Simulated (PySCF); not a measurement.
# KOH (SMILES [OH][K]): SCS-MP2/def2-TZVPPD

Aim: the vertical electron affinity of KOH at SCS-MP2/def2-TZVPPD, from 2 runs. The job is set up through a Python script.

The results are computed with PySCF 2.14.0.

9 further runs of the same task are left out: 4 that didn't finish, 5 set aside as unsound or not needed.

## 1. Starting point

The species is KOH (3 atoms), meant as a singlet with charge 0. SMILES: `[OH][K]`. The shape is that of a PBE0-D4/def2-TZVP optimisation.

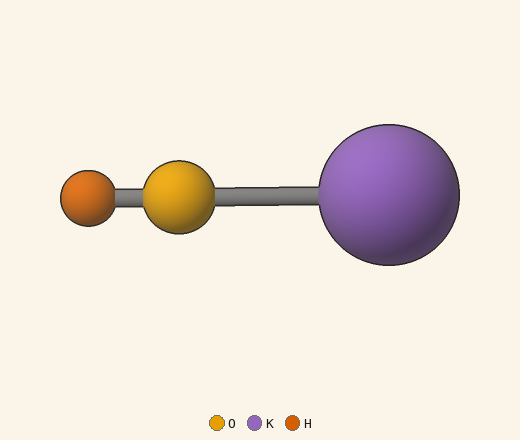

Viewed from a chosen angle; oxygen amber, potassium purple, hydrogen orange.

## 2. The energy at SCS-MP2/def2-TZVPPD

Input file job.py:

```python
# [OH][K]
from pyscf import gto, mp

mol = gto.Mole()
mol.atom = '''
O     -0.696931     0.088439    -0.372087
K      2.947217    -0.596398     1.548442
H     -2.271073     0.385504    -1.201299
'''
mol.basis = 'def2-tzvppd'
mol.verbose = 4
mol.unit = 'bohr'
mol.max_memory = 1860
mol.build()

mf = mol.RHF()
mf.conv_tol = 1e-10
mf.kernel()
if not mf.converged:
    mf = mf.newton().run(mf.mo_coeff, mf.mo_occ)

pt = mp.MP2(mf, frozen=6).run()
etot = mf.e_tot + 1.2 * pt.e_corr_os + pt.e_corr_ss / 3
print('E(%s) = %.9f' % ('SCS-MP2', etot))
```

On the command line:

```bash
$ OMP_NUM_THREADS=1 python job.py
```

The program printed:

```text
PySCF version 2.14.0

[INPUT] num. atoms = 3
[INPUT] num. electrons = 28
[INPUT] charge = 0
[INPUT] spin (= nelec alpha-beta = 2S) = 0
[INPUT] symmetry False subgroup None
[INPUT] Mole.unit = bohr
[INPUT] Symbol           X                Y                Z      unit          X                Y                Z       unit  Magmom
[INPUT]  1 O     -0.368800002784   0.046799903357  -0.196899960880 AA   -0.696931000000   0.088439000000  -0.372087000000 Bohr   0.0
[INPUT]  2 K      1.559600072036  -0.315600230238   0.819400218831 AA    2.947217000000  -0.596398000000   1.548442000000 Bohr   0.0
[INPUT]  3 H     -1.201800075936   0.203999931519  -0.635700054301 AA   -2.271073000000   0.385504000000  -1.201299000000 Bohr   0.0

nuclear repulsion = 44.012769314479
number of shells = 35
number of NR pGTOs = 142
number of NR cGTOs = 93
basis = def2-tzvppd
ecp = {}

******** <class 'pyscf.scf.hf.RHF'> ********
method = RHF
initial guess = minao
damping factor = 0
level_shift factor = 0
DIIS = <class 'pyscf.scf.diis.CDIIS'>
diis_start_cycle = 1
diis_space = 8
diis_damp = 0
SCF conv_tol = 1e-10
SCF conv_tol_grad = None
SCF max_cycles = 50
direct_scf = True
direct_scf_tol = 1e-13
Set gradient conv threshold to 1e-05
Initial guess from minao.
init E= -674.284042911031
  HOMO = -0.482136935329767  LUMO = -0.0528044824487139  gap/eV = 11.68273
cycle= 1 E= -674.517470790653  delta_E= -0.233  |g|= 0.774  |ddm|= 1.13
  HOMO = -0.132729410548288  LUMO = -0.00372369996114202  gap/eV = 3.51042
cycle= 2 E= -674.555850288889  delta_E= -0.0384  |g|= 0.692  |ddm|= 0.816
  HOMO = -0.319877280420014  LUMO = -0.00345419043268078  gap/eV = 8.61031
cycle= 3 E= -674.64116004919  delta_E= -0.0853  |g|= 0.0232  |ddm|= 0.311
  HOMO = -0.32412414180812  LUMO = -0.00214469631826489  gap/eV = 8.76151
cycle= 4 E= -674.641347552877  delta_E= -0.000188  |g|= 0.00663  |ddm|= 0.0397
  HOMO = -0.325368309276866  LUMO = -0.00181761722734725  gap/eV = 8.80426
cycle= 5 E= -674.64136368123  delta_E= -1.61e-05  |g|= 0.00127  |ddm|= 0.0144
  HOMO = -0.32528638014962  LUMO = -0.00173501847594589  gap/eV = 8.80428
cycle= 6 E= -674.641364650253  delta_E= -9.69e-07  |g|= 0.000317  |ddm|= 0.00292
  HOMO = -0.325184217292594  LUMO = -0.00173123611532548  gap/eV = 8.80160
cycle= 7 E= -674.641364702414  delta_E= -5.22e-08  |g|= 5.94e-05  |ddm|= 0.00054
  HOMO = -0.325191742827822  LUMO = -0.00172923943664923  gap/eV = 8.80186
cycle= 8 E= -674.641364704684  delta_E= -2.27e-09  |g|= 1.98e-05  |ddm|= 0.0001
  HOMO = -0.325194686647666  LUMO = -0.00172937200950082  gap/eV = 8.80194
cycle= 9 E= -674.641364704924  delta_E= -2.4e-10  |g|= 3.89e-06  |ddm|= 3.61e-05
  HOMO = -0.325194646404994  LUMO = -0.00172932183917289  gap/eV = 8.80194
cycle= 10 E= -674.641364704937  delta_E= -1.26e-11  |g|= 7.6e-07  |ddm|= 8.5e-06
  HOMO = -0.325194595971293  LUMO = -0.00172931891790713  gap/eV = 8.80194
Extra cycle  E= -674.641364704939  delta_E= -2.5e-12  |g|= 3.46e-07  |ddm|= 1.22e-06
converged SCF energy = -674.641364704939

******** <class 'pyscf.mp.mp2.RMP2'> ********
nocc = 8, nmo = 87
frozen orbitals 6
E(RMP2) = -675.074668779483  E_corr = -0.433304074543521
E(SCS-RMP2) = -675.061140588066  E_corr = -0.41977588312688
E_corr(same-spin) = -0.115602699606167
E_corr(oppo-spin) = -0.317701374937353
E(SCS-MP2) = -675.061140588
```

Wall time 2 s (1 thread of Arm Neoverse V1, shared host); peak memory 0.21 GiB.

## 3. The doublet anion, same level

Input file input.xyz:

```xyz
3
HKO
O     -0.368800     0.046800    -0.196900
K      1.559600    -0.315600     0.819400
H     -1.201800     0.204000    -0.635700
```

Input file job.py:

```python
from pyscf import gto, mp

molecule = gto.M(
    atom='input.xyz',
    charge=-1,
    verbose=3,
    max_memory=1860,
    basis='def2-tzvppd',
    spin=1,
)

calc0 = molecule.UHF()
calc0.conv_tol = 1e-10
calc0.kernel()
if not calc0.converged:
    calc0 = calc0.newton().run(calc0.mo_coeff, calc0.mo_occ)

pt = mp.MP2(calc0, frozen=6).run()
energy = calc0.e_tot + 1.2 * pt.e_corr_os + pt.e_corr_ss / 3
print(f'total energy: {energy:.8f} hartree')
```

On the command line:

```bash
$ OMP_NUM_THREADS=1 python job.py
```

The program printed:

```text
converged SCF energy = -674.644268561028  <S^2> = 0.75004083  2S+1 = 2.0000408
E(UMP2) = -675.081097875407  E_corr = -0.436829314378706
E(SCS-UMP2) = -675.066889686848  E_corr = -0.422621125819181
total energy: -675.06688969 hartree
```

It took 3.9 s on 1 thread of Arm Neoverse V1, shared host; peak memory 0.22 GiB.

## 4. Results

At SCS-MP2/def2-TZVPPD, 6 core orbitals frozen:

| quantity | value |
| --- | --- |
| singlet KOH: total energy | -675.06114 Eh |
| singlet KOH: dipole moment (Hartree–Fock density) | 7.56 D |
| singlet KOH: HOMO energy (Hartree–Fock orbitals) | -8.85 eV |
| singlet KOH: LUMO energy (Hartree–Fock orbitals) | -0.05 eV |
| singlet KOH: HOMO–LUMO gap (Hartree–Fock orbitals) | 8.80 eV |
| singlet KOH: correlation energy (6 core orbitals frozen) | -419.8 mEh |
| doublet anion: total energy | -675.06689 Eh |
| doublet anion: HOMO energy (Hartree–Fock orbitals) (highest over α and β) | -0.11 eV |
| doublet anion: LUMO energy (Hartree–Fock orbitals) (lowest over α and β) | 3.10 eV |
| doublet anion: correlation energy (6 core orbitals frozen) | -422.6 mEh |
| doublet anion: ⟨S²⟩ of the reference determinant | 0.750 |
| vertical electron affinity (to the doublet anion) | 0.156 eV |

What this shows: At fixed nuclei the extra electron is bound by 0.16 eV (3.6 kcal/mol). Mulliken charges (singlet KOH) of the mean-field density run from -0.89 on O1 to +0.90 on K2; in a basis this large or diffuse they mean little.
